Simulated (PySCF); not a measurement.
```xyz
11
charge 0, multiplicity 1
C    -1.7828   -1.0690    0.5571
C    -0.5660   -0.4492   -0.0673
O    -0.2126   -0.6373   -1.2023
S     0.3515    0.6304    1.0396
Si    1.8624    1.1752   -0.4185
H    -1.4976   -1.6453    1.4499
H    -2.4792   -0.2813    0.8819
H    -2.2703   -1.7237   -0.1761
H     2.6463   -0.0160   -0.8414
H     1.2505    1.8742   -1.5801
H     2.7356    2.1163    0.3416
```

Work out the structure from the coordinates.

Formula C₂H₆OSSi. As SMILES it reads `CC(=O)S[SiH3]`. It has no ring. Among its groups: Si–H bond. Coordination: 1 C tetrahedral; 1 C trigonal planar; 1 S bent; 1 Si tetrahedral.

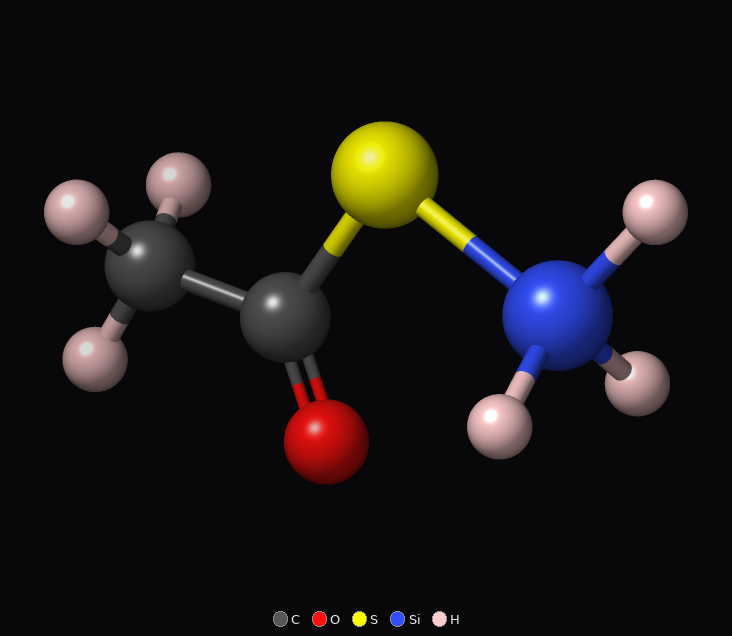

Source: calculation with PySCF.

Time and hardware: the PBE0/6-31G* NMR shielding run behind this (11 atoms in its input) took 8.4 s of wall time on one thread of Arm Neoverse V1, with a peak memory of 0.49 GiB. The host was shared with other jobs, which can slow a run.
